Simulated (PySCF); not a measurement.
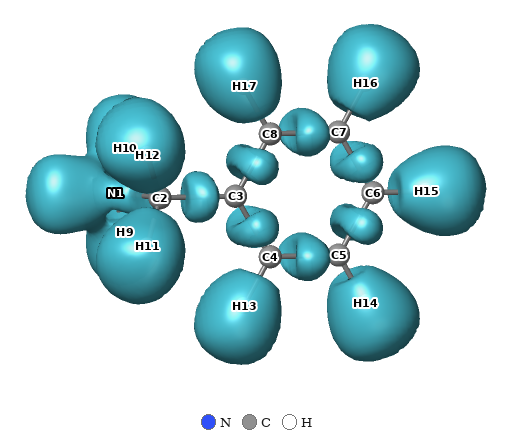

Figure. C7H9N. Isosurface of the ELF at 0.75 (cyan), seen at a tilt. Core shells and regions of very low density are left out.

Geometry: GFN2-xTB.

Method: PBE0/pcSseg-1, SCF density, gas phase, non-relativistic (PySCF 2.14.0).

```yaml
atoms:
  - { symbol: N, position_ang: [2.6425, -0.2531, 0.4922] }
  - { symbol: C, position_ang: [1.7616, 0.8101, 0.0180] }
  - { symbol: C, position_ang: [0.3162, 0.3842, -0.0727] }
  - { symbol: C, position_ang: [-0.1731, -0.2110, -1.2291] }
  - { symbol: C, position_ang: [-1.4777, -0.6679, -1.2891] }
  - { symbol: C, position_ang: [-2.3095, -0.5392, -0.1898] }
  - { symbol: C, position_ang: [-1.8296, 0.0462, 0.9694] }
  - { symbol: C, position_ang: [-0.5247, 0.5023, 1.0274] }
  - { symbol: H, position_ang: [2.5854, -1.0521, -0.1317] }
  - { symbol: H, position_ang: [2.3425, -0.5646, 1.4109] }
  - { symbol: H, position_ang: [2.1267, 1.1222, -0.9642] }
  - { symbol: H, position_ang: [1.8651, 1.6514, 0.7086] }
  - { symbol: H, position_ang: [0.4725, -0.3114, -2.0909] }
  - { symbol: H, position_ang: [-1.8464, -1.1242, -2.1962] }
  - { symbol: H, position_ang: [-3.3298, -0.8906, -0.2374] }
  - { symbol: H, position_ang: [-2.4741, 0.1486, 1.8305] }
  - { symbol: H, position_ang: [-0.1547, 0.9612, 1.9342] }
```

Question: What do the ELF domains correspond to?

Answer: The surface consists of seven regions between bonded C–C atoms (shared pairs), seven regions around hydrogen nuclei and one joined region spread over several atoms (H, N), in which their bonds and any lone pairs are merged. Along the contacts the grid gives the following. C–C (1.38 Å): the ELF peaks at about 0.95 between the atoms; localised, covalent bonding. C–N (1.46 Å): the ELF peaks at about 0.95 between the atoms: a covalent bond.

Time and hardware: the PBE0/pcSseg-1 NMR shielding run behind this (17 atoms in its input) took 53 s (wall time) on one thread of Intel Xeon Platinum 8488C, with a peak memory of 0.82 GiB. The host was shared with other jobs, which can slow a run.
